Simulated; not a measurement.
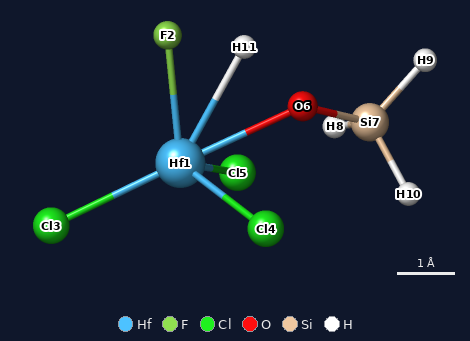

Figure 1. The input geometry (ball-and-stick view, seen at a tilt; atoms are numbered from 1 in the order of the input). Sticks mark near contacts.

Geometry relaxation of HfSiH$_{4}$Cl$_{3}$OF (part 1 of 2)

HfSiH$_{4}$Cl$_{3}$OF, computed with RKS PBE/def2-SVP.

The input holds or restrains some coordinates. It belongs to a series of runs on one base structure; here: pulled along the bonds that form and break, towards end B. Figures and captions count atoms from 1; the log counts them from 0 in places.

Input:
```yaml
crystal:
  periodic: [false, false, false]
  atoms:
    - { symbol: Hf, position_ang: [0.0, 0.0, 0.0] }
    - { symbol: F, position_ang: [0.0, 0.0, 2.33] }
    - { symbol: Cl, position_ang: [2.3764, 0.0, -0.8392] }
    - { symbol: Cl, position_ang: [-1.1869, 2.0563, -0.8392] }
    - { symbol: Cl, position_ang: [-1.1869, -2.0563, -0.8392] }
    - { symbol: O, position_ang: [-2.2491, 0.0, 0.7473] }
    - { symbol: Si, position_ang: [-3.489, -0.9102, 0.0716] }
    - { symbol: H, position_ang: [-2.9881, -2.2382, -0.2706] }
    - { symbol: H, position_ang: [-4.5811, -1.0354, 1.0325] }
    - { symbol: H, position_ang: [-3.977, -0.249, -1.1352] }
    - { symbol: H, position_ang: [-1.3253, 0.0, 1.9476] }
basis:
  gaussian: { orbitals: def2-SVP }
hamiltonian:
  xc: pbe
relax:
  f_tol: 0.15
  max_steps: 25
  restrain:
    - { distance: [0, 5], at: 2.07, k: 30.0 }
    - { distance: [10, 1], at: 0.92, k: 30.0 }
    - { distance: [0, 1], at: 3.18, k: 30.0 }
    - { distance: [10, 5], at: 2.21, k: 30.0 }
```

Machine: 4 threads of Intel Xeon @ 2.50GHz (Skylake/Cascade Lake), 12 GiB of memory available, shared host.

Launched with:
```bash
dft run input.yaml --threads 4 --pin off --max-ram 5120MiB --backend cpu --events-out ev --progress --plain --runs-dir out
```

What the program printed:
```
The last accepted step is kept in [file] (removed where the run ends without a failure and the disk answers)
Engine: dft, x86_64-unknown-linux-gnu
Functional definition: PBE
  parameter kappa = 0.804
  parameter beta = 0.06672455060314922
  exchange = pbe_x(kappa = kappa, mu = beta*pi^2/3)
  correlation = pbe_c(beta = beta)
1618 factors; their error is unknown
mean field evaluation 1: about -51536.3303 eV, gradient 6.5e1 eV
mean field evaluation 2: about -51191.6233 eV, gradient 3.1e2 eV
mean field evaluation 4: about -51540.8848 eV, gradient 4.2e1 eV
mean field evaluation 8: about -51545.4803 eV, gradient 5.9e-1 eV
mean field evaluation 16: about -51545.3533 eV, gradient 4.6e-3 eV
mean field -51545.35331802 eV, -1894.2567957418 hartree, gradient 4.3e-5 eV, S^2 0.000000; 0 other end points of the search recorded, 0 dependent functions left out
the calculation of the forces begins
reference -51545.35339503 eV, -1894.2567985718 hartree; 49, 49 occupied and 103, 103 virtual orbitals, 1618 factors
relax step   1: F+E_penalty+E_count = -51545.35331802 eV  Δ(F+E_penalty+E_count) = +0.000e0 eV  max|allowed force component| = 4.405e0 eV/Å  E_restraint = 22.60570531 eV  max|allowed force component, restraints' pulls added| = 2.559e1 eV/Å  Δτ_max = 0.0000 Å  (32 SCF iters, accepted)
  distance Hf 0 - O 5 = 2.3700 Å
  distance H 10 - F 1 = 1.3794 Å
  distance Hf 0 - F 1 = 2.3300 Å
  distance H 10 - O 5 = 1.5146 Å
these checks for a lower state are left out or cut short: starts, cluster_reference, orbital_swaps, neighbouring_geometries, increment
1618 factors; their error is unknown
mean field -51545.61905463 eV, -1894.2665613822 hartree, gradient 1.0e-5 eV, S^2 0.000000; 0 other end points of the search recorded, 0 dependent functions left out
[... from here on the field's lines of each further geometry are left out, up to the last ...]
relax step   2: F+E_penalty+E_count = -51545.61905463 eV  Δ(F+E_penalty+E_count) = -2.657e-1 eV  max|allowed force component| = 3.449e0 eV/Å  E_restraint = 8.78404821 eV  max|allowed force component, restraints' pulls added| = 1.689e1 eV/Å  Δτ_max = 0.1950 Å  (44 SCF iters, accepted)
relax step   3: F+E_penalty+E_count = -51546.07170148 eV  Δ(F+E_penalty+E_count) = -4.526e-1 eV  max|allowed force component| = 2.575e0 eV/Å  E_restraint = 2.09752081 eV  max|allowed force component, restraints' pulls added| = 7.077e0 eV/Å  Δτ_max = 0.1948 Å  (37 SCF iters, accepted)
relax step   4: F+E_penalty+E_count = -51546.84859815 eV  Δ(F+E_penalty+E_count) = -7.769e-1 eV  max|allowed force component| = 1.958e0 eV/Å  E_restraint = 0.14405677 eV  max|allowed force component, restraints' pulls added| = 2.463e0 eV/Å  Δτ_max = 0.1950 Å  (36 SCF iters, accepted)
relax step   5: F+E_penalty+E_count = -51547.52266803 eV  Δ(F+E_penalty+E_count) = -6.741e-1 eV  max|allowed force component| = 1.343e0 eV/Å  E_restraint = 0.04049008 eV  max|allowed force component, restraints' pulls added| = 1.209e0 eV/Å  Δτ_max = 0.1949 Å  (36 SCF iters, accepted)
relax step   6: F+E_penalty+E_count = -51547.96297541 eV  Δ(F+E_penalty+E_count) = -4.403e-1 eV  max|allowed force component| = 1.249e0 eV/Å  E_restraint = 0.02119481 eV  max|allowed force component, restraints' pulls added| = 6.034e-1 eV/Å  Δτ_max = 0.1988 Å  (37 SCF iters, accepted)
relax step   7: F+E_penalty+E_count = -51548.26815438 eV  Δ(F+E_penalty+E_count) = -3.052e-1 eV  max|allowed force component| = 1.024e0 eV/Å  E_restraint = 0.02286350 eV  max|allowed force component, restraints' pulls added| = 4.704e-1 eV/Å  Δτ_max = 0.1908 Å  (37 SCF iters, accepted)
relax step   8: F+E_penalty+E_count = -51548.50781842 eV  Δ(F+E_penalty+E_count) = -2.397e-1 eV  max|allowed force component| = 9.067e-1 eV/Å  E_restraint = 0.02471293 eV  max|allowed force component, restraints' pulls added| = 3.348e-1 eV/Å  Δτ_max = 0.1911 Å  (36 SCF iters, accepted)
relax step   9: F+E_penalty+E_count = -51548.67765407 eV  Δ(F+E_penalty+E_count) = -1.698e-1 eV  max|allowed force component| = 9.161e-1 eV/Å  E_restraint = 0.02684785 eV  max|allowed force component, restraints' pulls added| = 3.360e-1 eV/Å  Δτ_max = 0.1951 Å  (36 SCF iters, accepted)
relax step  10: F+E_penalty+E_count = -51548.78081605 eV  Δ(F+E_penalty+E_count) = -1.032e-1 eV  max|allowed force component| = 1.028e0 eV/Å  E_restraint = 0.03123312 eV  max|allowed force component, restraints' pulls added| = 2.214e-1 eV/Å  Δτ_max = 0.2000 Å  (36 SCF iters, accepted)
relax step  11: F+E_penalty+E_count = -51548.84460505 eV  Δ(F+E_penalty+E_count) = -6.379e-2 eV  max|allowed force component| = 9.819e-1 eV/Å  E_restraint = 0.03210270 eV  max|allowed force component, restraints' pulls added| = 2.673e-1 eV/Å  Δτ_max = 0.2000 Å  (36 SCF iters, accepted)
relax step  12: F+E_penalty+E_count = -51548.88393581 eV  Δ(F+E_penalty+E_count) = -3.933e-2 eV  max|allowed force component| = 1.034e0 eV/Å  E_restraint = 0.04312313 eV  max|allowed force component, restraints' pulls added| = 1.502e0 eV/Å  Δτ_max = 0.1951 Å  (36 SCF iters, accepted)
relax step  13: F+E_penalty+E_count = -51548.94654294 eV  Δ(F+E_penalty+E_count) = -6.261e-2 eV  max|allowed force component| = 1.098e0 eV/Å  E_restraint = 0.03568720 eV  max|allowed force component, restraints' pulls added| = 9.045e-1 eV/Å  Δτ_max = 0.1999 Å  (36 SCF iters, accepted)
relax step  14: F+E_penalty+E_count = -51548.97982623 eV  Δ(F+E_penalty+E_count) = -3.328e-2 eV  max|allowed force component| = 1.059e0 eV/Å  E_restraint = 0.03216563 eV  max|allowed force component, restraints' pulls added| = 5.479e-1 eV/Å  Δτ_max = 0.1967 Å  (37 SCF iters, accepted)
relax step  15: F+E_penalty+E_count = -51549.01080569 eV  Δ(F+E_penalty+E_count) = -3.098e-2 eV  max|allowed force component| = 1.086e0 eV/Å  E_restraint = 0.03736509 eV  max|allowed force component, restraints' pulls added| = 5.452e-1 eV/Å  Δτ_max = 0.1953 Å  (36 SCF iters, accepted)
relax step  16: F+E_penalty+E_count = -51549.03370983 eV  Δ(F+E_penalty+E_count) = -2.290e-2 eV  max|allowed force component| = 1.367e0 eV/Å  E_restraint = 0.03800368 eV  max|allowed force component, restraints' pulls added| = 2.084e-1 eV/Å  Δτ_max = 0.1988 Å  (36 SCF iters, accepted)
the calculation of the forces begins
reference -51549.04215358 eV, -1894.3923579484 hartree; 49, 49 occupied and 103, 103 virtual orbitals, 1618 factors
relax step  17: F+E_penalty+E_count = -51549.04207217 eV  Δ(F+E_penalty+E_count) = -8.362e-3 eV  max|allowed force component| = 1.142e0 eV/Å  E_restraint = 0.03758830 eV  max|allowed force component, restraints' pulls added| = 8.226e-2 eV/Å  Δτ_max = 0.1158 Å  (32 SCF iters, accepted)
  distance Hf 0 - O 5 = 2.0227 Å
  distance H 10 - F 1 = 0.9332 Å
  distance Hf 0 - F 1 = 3.1717 Å
  distance H 10 - O 5 = 2.2049 Å
1618 factors; their error is unknown
mean field evaluation 160: about -51549.1718 eV, gradient 2.4e-1 eV
```

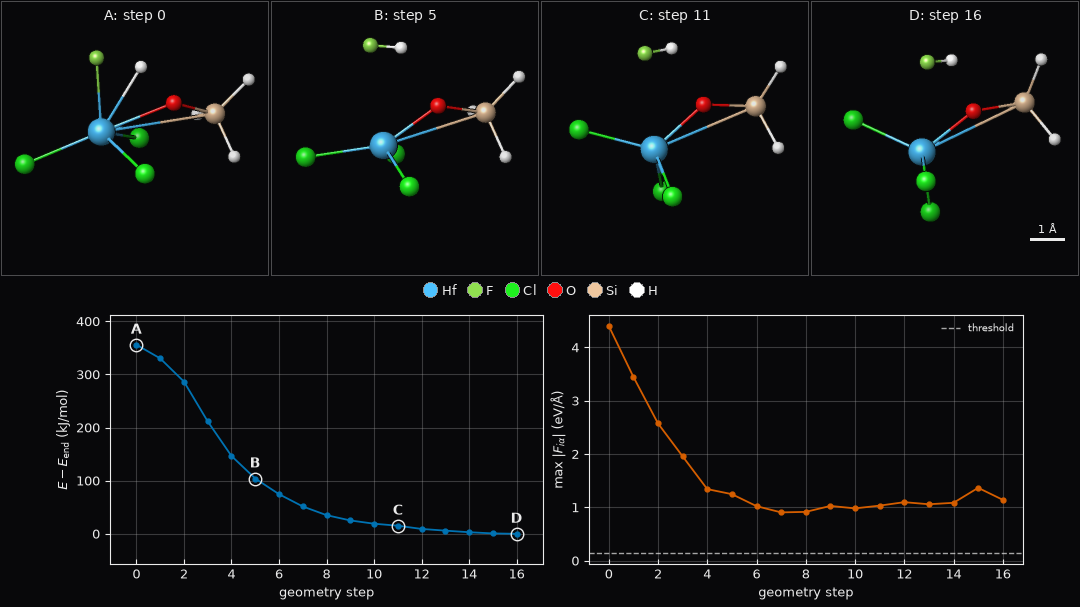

Figure 2. Frames of the restrained relaxation (ball-and-stick view, seen at a tilt) above the curves, on which the letters mark them (the first geometry is step 0 here and step 1 in the log).

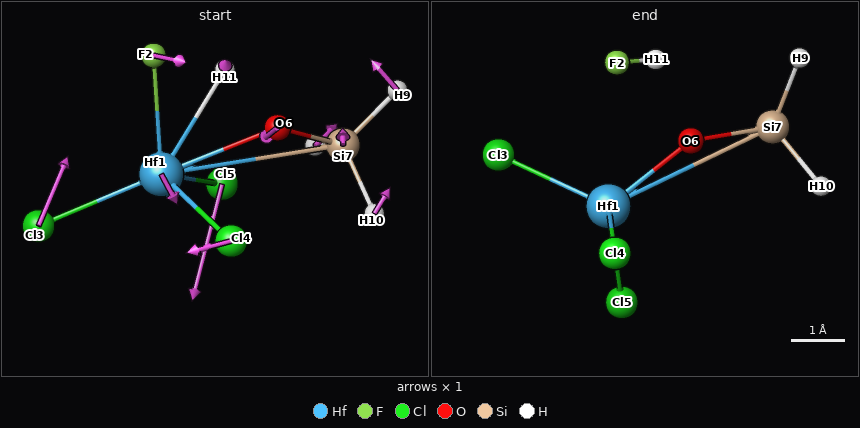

Figure 3. Before (left) and after (right) the restrained relaxation, at one scale (ball-and-stick view, seen at a tilt). The pink arrows give the displacements, at true length. Cl5 moves most after the best rigid fit: 2.38 Å. Largest moves by element: Cl 2.38 Å, F 1.05 Å, H 0.83 Å, O 0.81 Å, Hf 0.71 Å, Si 0.43 Å. Distances before and after: Hf1–F2 2.330 → 3.172 Å, Hf1–H11 2.356 → 3.099 Å, F2–H11 1.379 → 0.933 Å, Hf1–O6 2.370 → 2.023 Å. New bonds form: F2–H11 (1.38 → 0.93 Å). Bonds break: Hf1–F2 (2.33 → 3.17 Å), Hf1–H11 (2.36 → 3.10 Å). Among the angles that change: Cl3–Hf1–O6 178.9° → 112.8°, Cl5–Hf1–Si7 49.0° → 93.2°, Cl4–Hf1–O6 70.0° → 111.4°. After 16 geometry steps the energy has fallen by 355.9 kJ/mol. The largest force component goes from 4.4 to 1.1 eV/Å. (Atoms are counted from 1 in the order of the input.)

```
mean field -51549.04207217 eV, -1894.3923549567 hartree, gradient 1.2e-5 eV, S^2 0.000000; 1 other end points of the search recorded, 0 dependent functions left out
the calculation of the forces begins
reference -51549.04215358 eV, -1894.3923579484 hartree; 49, 49 occupied and 103, 103 virtual orbitals, 1618 factors
Total energy: -51549.04215358 eV, -1894.3923579484 hartree
Atom 0 at    -0.276879    -0.076656    -0.664889 Å, force    -1.107753    -0.239231     1.014732 eV/Å
Atom 1 at    -0.583381     0.954693     2.318754 Å, force     0.346057     0.147879    -0.195931 eV/Å
Atom 2 at     1.697210    -0.906380     0.307602 Å, force    -0.022303     0.002156    -0.019054 eV/Å
Atom 3 at    -0.240601     2.236234    -1.077248 Å, force     0.010636    -0.013463    -0.002738 eV/Å
Atom 4 at    -0.445095    -1.098485    -2.763358 Å, force    -0.023086    -0.015077    -0.014283 eV/Å
Atom 5 at    -1.938622    -0.618481     0.353108 Å, force     1.142436     0.415934    -0.613244 eV/Å
Atom 6 at    -3.524962    -1.211772     0.368858 Å, force     0.031641     0.004798    -0.000043 eV/Å
Atom 7 at    -3.513411    -2.695523     0.134093 Å, force    -0.001761     0.011303    -0.007552 eV/Å
Atom 8 at    -4.109584    -0.916061     1.721046 Å, force    -0.012196     0.000629     0.014255 eV/Å
Atom 9 at    -4.331266    -0.521831    -0.695445 Å, force    -0.002652    -0.018297     0.005451 eV/Å
Atom 10 at    -1.340408     0.421461     2.203080 Å, force    -0.361019    -0.296630    -0.181591 eV/Å
Dipole moment:    -0.539455    -0.247495     0.111809 e Å
```

Trajectory as extended XYZ (Å, eV, eV/Å), 17 frames, from step=1 to step=17:
```
11
Properties=species:S:1:pos:R:3:forces:R:3 step=1 energy=-51545.35332
Hf    0.0000    0.0000    0.0000   -2.3907   0.2243   0.2070
F     0.0000    0.0000    2.3300   -2.0420   0.0099  -2.9763
Cl    2.3764    0.0000   -0.8392   -1.8139   0.0123   0.7247
Cl   -1.1869    2.0563   -0.8392    1.7045  -1.2194   0.0842
Cl   -1.1869   -2.0563   -0.8392    4.4051   0.9975  -0.8818
O    -2.2491    0.0000    0.7473    3.6793   0.2650   2.6483
Si   -3.4890   -0.9102    0.0716   -0.8784   0.0806   0.9036
H    -2.9881   -2.2382   -0.2706   -1.5248  -0.7510   0.4113
H    -4.5811   -1.0354    1.0325   -0.6698   0.1556   0.6571
H    -3.9770   -0.2490   -1.1352   -0.0994   0.4792  -0.6638
H    -1.3253    0.0000    1.9476   -0.3699  -0.2539  -1.1145
11
Properties=species:S:1:pos:R:3:forces:R:3 step=2 energy=-51545.61906
Hf   -0.0972    0.0031   -0.1690   -1.9989   0.1494   1.1195
F    -0.0823    0.0001    2.4778   -3.1800   0.0031  -2.9570
Cl    2.3492    0.0002   -0.8301   -1.7833   0.0133   0.5666
Cl   -1.1673    2.0464   -0.8426    1.2714  -0.3006  -0.5639
Cl   -1.1338   -2.0493   -0.8545    3.4493   0.2056  -1.3405
O    -2.2161    0.0048    0.6429    2.7322  -0.2092   1.6914
Si   -3.5022   -0.9116    0.0745   -0.3878   0.4523   0.5114
H    -3.0074   -2.2471   -0.2657   -1.2174  -0.7075   0.3290
H    -4.5895   -1.0318    1.0429   -0.5862   0.1686   0.6733
H    -3.9792   -0.2449   -1.1426   -0.2706   0.2885  -0.6051
H    -1.1811   -0.0027    2.0719    1.9714  -0.0635   0.5754
11
Properties=species:S:1:pos:R:3:forces:R:3 step=3 energy=-51546.07170
Hf   -0.1782    0.0057   -0.2898   -1.2518   0.1505   1.4337
F    -0.1542   -0.0009    2.5871   -0.4673  -0.0001  -1.4338
Cl    2.3177    0.0005   -0.8220   -1.7578   0.0168   0.5113
Cl   -1.1504    2.0530   -0.8612    0.8373   0.6154  -0.9887
Cl   -1.0858   -2.0561   -0.8843    2.5749  -0.6645  -1.6254
O    -2.1858    0.0020    0.5420    2.2401  -0.3162   1.3447
Si   -3.5105   -0.9069    0.0754   -0.2348   0.3420   0.0525
H    -3.0256   -2.2570   -0.2605   -1.0084  -0.5554   0.2930
H    -4.5967   -1.0280    1.0538   -0.4254   0.2339   0.6451
H    -3.9860   -0.2424   -1.1521   -0.3848   0.1682  -0.4985
H    -1.0514   -0.0027    2.2172   -0.1220   0.0094   0.2660
```

Time and hardware: the PBE/def2-SVP relaxation behind this (11 atoms in its input) took 61 s of wall time on 4 threads of Intel Xeon Platinum 8259CL (Skylake/Cascade Lake). The machine was shared, and the program was a development build.
